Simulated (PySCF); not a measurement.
# C$_{5}$H$_{12}$OSi (SMILES O[SiH2]C1CCCC1): what the fields show

```xyz
19

O     3.0049    1.2601    0.1893
Si    2.1868   -0.1462    0.1392
C     0.3417    0.0838    0.5483
C    -0.3831    1.0855   -0.3831
C    -1.5956    0.3386   -0.9510
C    -1.8680   -0.7631    0.0680
C    -0.4613   -1.2205    0.4367
H     2.9797    1.8366    0.9477
H     2.7615   -1.1117    1.0826
H     2.3747   -0.5250   -1.2545
H     0.2347    0.4457    1.5772
H    -0.7081    1.9595    0.1841
H     0.2628    1.4424   -1.1858
H    -2.4527    0.9947   -1.1003
H    -1.3415   -0.1129   -1.9115
H    -2.4839   -1.5669   -0.3346
H    -2.3688   -0.3468    0.9444
H    -0.0637   -1.8468   -0.3643
H    -0.4300   -1.7977    1.3600
```

Geometry: GFN2-xTB.

These are results of PBE0/pcSseg-1, SCF density, gas phase, non-relativistic in PySCF, not measurements.

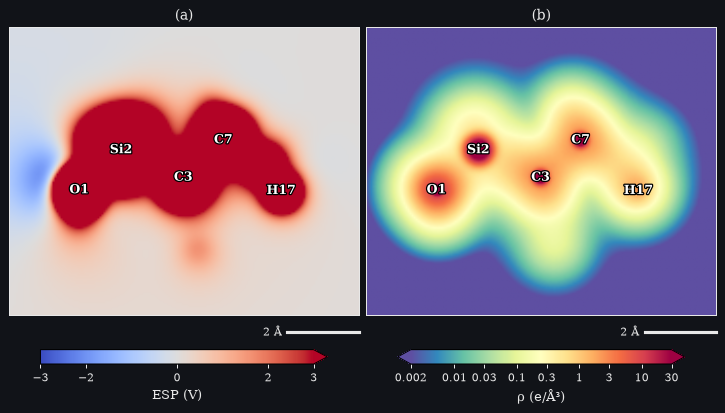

Figure 1. (a) electrostatic potential; (b) electron density on the plane of atoms O1, Si2 and C3.

Read the bonding off the picture.

Answer. Atoms in the plane: O, Si, C and H.
C–C (1.54 Å): the density is about 1.6 e/Å³ at the midpoint.
Si–O (1.63 Å): ρ at the midpoint is about 1.2 e/Å³.
C–Si (1.90 Å): the density is about 0.94 e/Å³ at the midpoint.
In this plane, outside the dense part of the molecule, the potential is most negative (−1.9 V) near O1.

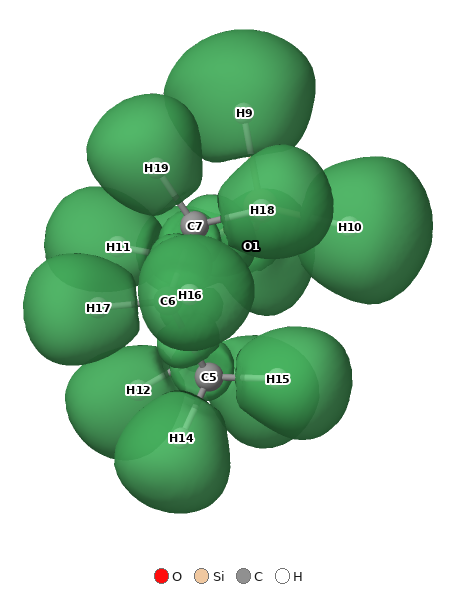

Figure 2. Isosurface of the electron localisation function at 0.75 (green), seen at an oblique angle. Only the valence region is drawn (cores and ρ < 0.01 e/Å³ removed).

Identify the bonds, lone pairs and shells in this picture.

Answer. At this value the surface marks out five regions between bonded C–C atoms (shared pairs), one region between bonded C–Si atoms (shared pairs), eleven regions around hydrogen nuclei and one joined region spread over several atoms (H, O), in which their bonds and any lone pairs are merged.


C–C (1.52 Å): the ELF peaks at about 0.95 between the atoms; a covalent bond. Si–O (1.63 Å): the ELF peaks at about 0.85 between the atoms, as expected for a polar covalent bond.

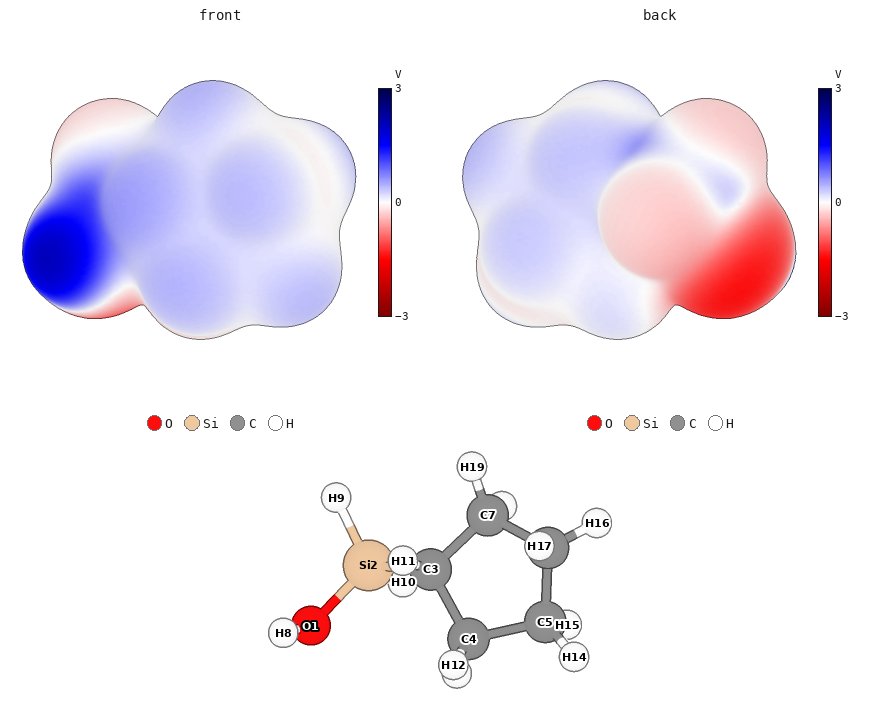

Figure 3. The electrostatic potential painted on the density surface at 0.001 e/bohr³, seen from the front and from behind; the colour scale runs from red (negative) to blue (positive). The bare structure is drawn below in the same view.

Describe the electrostatic potential map.

Answer. The most negative region (about −1.4 V) lies over O1, the most positive (about +2.0 V) over H8. O1 is a likely acceptor of a hydrogen bond.

What dipole moment does the calculation give?

Answer. Its dipole moment is 1.85 D.

The PBE0/pcSseg-1 NMR shielding run behind this (19 atoms in its input) took 32 s on one thread of AMD EPYC 7B13, with a peak memory of 0.84 GiB. The host was shared, so the time is rough.
